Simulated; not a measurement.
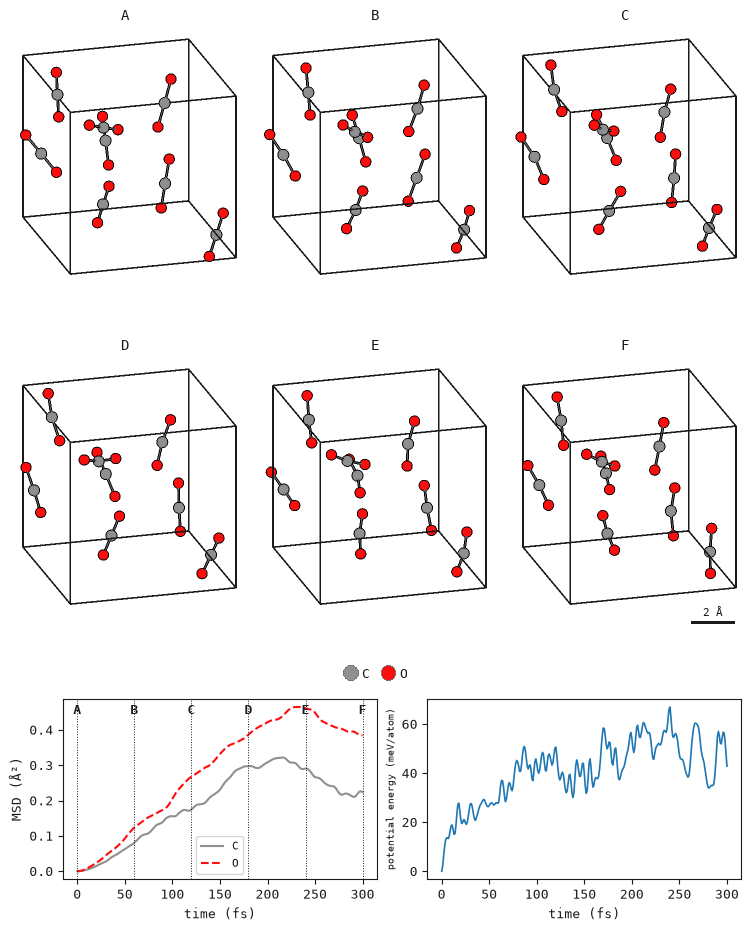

A Born-Oppenheimer molecular dynamics run of a periodic cell with 8 CO2 at 1.107 g/cm³, 300 fs long. Frames (A at 0 fs, B at 60 fs, C at 120 fs, D at 180 fs, E at 240 fs, F at 300 fs) and the history of the run. The picture is a ball-and-stick view of the simulation cell, seen from a free direction. Atoms that leave the cell re-enter on the other side.

Level of theory: DFT LDA, scalar-relativistic, plane waves, PAW. Settings: plane-wave cutoff 420 eV; k-point mesh 1 × 1 × 1; Fermi-Dirac smearing 0.05 eV; Langevin thermostat (NVT); set temperature 500 K; time step 1 fs; friction 0.02 per fs.

What do the frames and curves show?

Answer. The mean temperature in the second half is 475 K (standard deviation 79 K). The potential energy in the second half lies on average 48.9 meV per atom above the first frame. In the second half of the run the atoms are, in the root-mean-square, this far from where they began (common drift taken out): O 0.64 Å, C 0.52 Å. The heavy atoms stay within a fraction of a molecule's size of their starting places; so short a run doesn't tell a liquid from a solid.

Limits of the set-up: the periodic images lie only 8.1 Å apart, so the values are limited by the cell's size.

The run took 12 min on 1 thread of Arm Neoverse V1 (shared host), peak memory 0.49 GiB.
